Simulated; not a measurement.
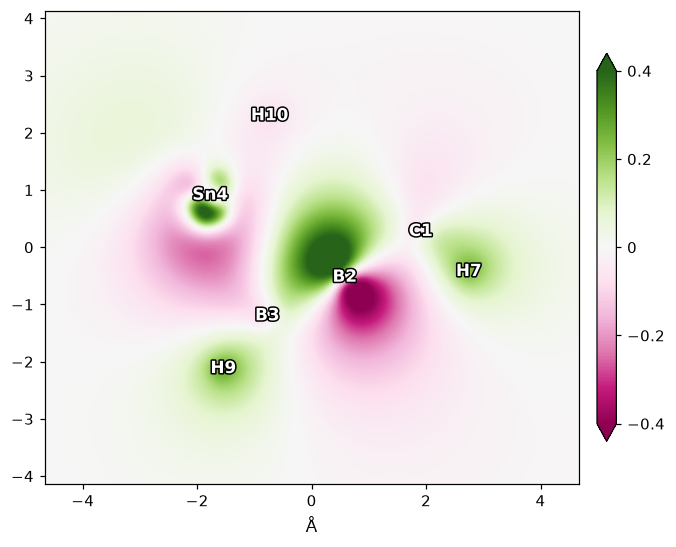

The picture shows: CH8B2Sn. The LUMO on the plane of atoms B3, Sn4 and H10 (values in Å⁻³ᐟ²; the overall sign is arbitrary).

Geometry: PBE-D3(BJ)/def2-SVP; core potentials replace the inner electrons of Sn.

The calculation used isolated molecule in a Gaussian basis; Kohn-Sham density functional theory, functional PBE0.

Input

```
crystal:
  periodic: [false, false, false]
  atoms:
    - {symbol: C, position_ang: [0.859434, -2.262873, -0.284468]}
    - {symbol: B, position_ang: [0.561692, -0.755368, -0.102079]}
    - {symbol: B, position_ang: [0.242174, 0.673180, 0.290327]}
    - {symbol: Sn, position_ang: [1.976848, 0.586853, 1.848395]}
    - {symbol: H, position_ang: [1.826810, -2.406660, -0.806913]}
    - {symbol: H, position_ang: [0.893812, -2.825605, 0.670040]}
    - {symbol: H, position_ang: [0.069292, -2.719411, -0.918643]}
    - {symbol: H, position_ang: [-0.482433, -0.344476, 0.800583]}
    - {symbol: H, position_ang: [-0.314874, 1.736665, 0.216779]}
    - {symbol: H, position_ang: [2.810250, -0.921311, 2.046024]}
    - {symbol: H, position_ang: [1.397587, 1.051091, 3.416957]}
    - {symbol: H, position_ang: [3.139731, 1.748669, 1.308427]}
basis:
  gaussian:
    orbitals: def2-TZVPD
total_charge: 0
hamiltonian:
  xc: {name: PBE0}
output: {forces: true, orbitals: {seedname: orbitals}}
```

Run with:

```sh
dft run input.yaml --threads 2 --pin off --max-ram 4350MiB --events-out events.jsonl --progress --plain --runs-dir runs
```

Question: Where does this orbital lie, and at what energy?

Answer: Its weight (Hirshfeld) is mainly on B2 (about 35 %), Sn4 (about 25 %), B3 (about 10 %), C1 (about 5 %) and H11 (about 5 %). Its energy is −1.05 eV.

Time and hardware: the run behind this (12 atoms in its input) took 9.9 s (wall time) on 2 threads of Arm Neoverse V1. The host was shared, so the time is rough. The program was a development build.
